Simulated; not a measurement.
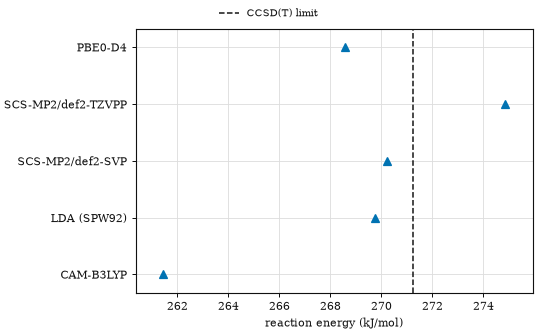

Electronic reaction energy of Si₂H₃O₃ClF₂ (O[SiH](Cl)O[Si](O)(F)F) → SiH₂O₂F₂ (O[Si](O)(F)F) + SiHOCl (O[Si]Cl) [singlet] (SMILES in brackets) at several levels (functionals in def2-TZVPP unless a basis is named), isolated molecules at PBE0-D4 triple-zeta geometries, minima by their frequencies, no zero-point or thermal terms. The line is frozen-core CCSD(T) at the basis limit (MP2 extrapolated from triple and quadruple zeta, plus CCSD(T) less MP2 in a smaller set). No dispersion term is added to CAM-B3LYP. The distance of SCS-MP2/def2-TZVPP and SCS-MP2/def2-SVP to the limit includes basis error.

**What range do the values span, the line included?**

From 261.4 kJ/mol (CAM-B3LYP) to 274.9 kJ/mol (SCS-MP2/def2-TZVPP).

**What do zero-point energy and temperature add?**

Zero-point change −4.5 kJ/mol; at 298.15 K and 1 bar the CCSD(T) limit plus thermal terms gives an enthalpy of reaction of 268.6 and a free energy of 220.2 kJ/mol (harmonic PBE0-D4 modes, ideal gas).

Known limits of this run: one conformer of each flexible molecule.
